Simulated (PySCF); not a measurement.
## Run report: AlBr, geometry relaxation

- system: AlBr (Aluminum Monobromide), SMILES [Al][Br]
- method: PBE0-D3(BJ)/def2-SVP geometry optimisation, gas phase (PySCF 2.14.0)

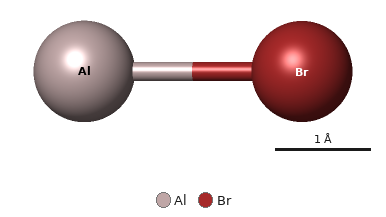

The structure as given in the input (ball-and-stick view, seen at a tilt). Sticks mark near contacts. Bond lengths as drawn: Al–Br 2.31 Å.

**Input file**
```
{"job": {"xc": "PBE0", "basis": "def2-SVP", "d3": "d3bj", "grid": 1, "shake": 0.01, "kind": "geom"}, "charge": 0, "multiplicity": 1}
Al     1.163790    -0.028470     0.001370
Br    -1.146300    -0.000340    -0.013490
```

The first line tells a small driver script what to run in PySCF; the rest is the geometry in Å.

Run as:
```bash
OMP_NUM_THREADS=1 python <driver script> task.json out
```

**The program's output**
```
step   0  E = -2815.83443243  max force = 0.001100
step   1  E = -2815.83445249  max force = 0.000132
step   2  E = -2815.83445393  max force = 0.000131
optimisation converged
```

**Trajectory as extended XYZ (Å, eV, eV/Å), 3 frames, from step=0 to step=2**
```
2
Properties=species:S:1:pos:R:3:forces:R:3 step=0 energy=-76622.75771
Al    1.1638   -0.0285    0.0014    0.0566  -0.0030   0.0016
Br   -1.1463   -0.0003   -0.0135   -0.0566   0.0030  -0.0016
2
Properties=species:S:1:pos:R:3:forces:R:3 step=1 energy=-76622.75825
Al    1.1657   -0.0824    0.0298   -0.0033  -0.0068   0.0061
Br   -1.1446    0.0544   -0.0390    0.0033   0.0068  -0.0061
2
Properties=species:S:1:pos:R:3:forces:R:3 step=2 energy=-76622.75829
Al    1.1653   -0.0855    0.0326   -0.0017  -0.0067   0.0065
Br   -1.1442    0.0575   -0.0418    0.0017   0.0067  -0.0065
```

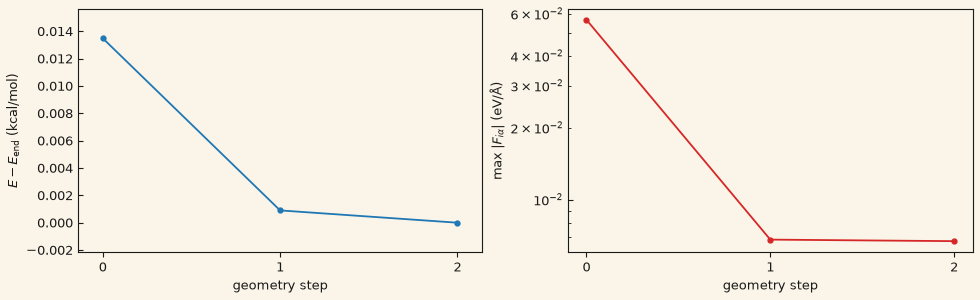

Progress of the relaxation, step by step (steps are counted from 0). Over 2 geometry steps the energy falls by 0.01 kcal/mol. Largest force component: 0.057 eV/Å at the start, 0.0067 eV/Å at the end. No atom moves by more than 0.005 Å after the best rigid fit. Among the contacts that change: Al1–Br2 2.310 → 2.315 Å. (Atoms are counted from 1 in the order of the input.)

**Results in brief**

- outcome: converged
- total energy: −2815.834454 hartree
- dipole moment: 1.48 D
- point group: Cinfv
- hardware: 1 CPU thread, shared host
- wall time: 4.8 s
- peak memory: 0.27 GiB

Hardware: one thread of Intel Xeon at 2.5 GHz. The machine was shared with other jobs.
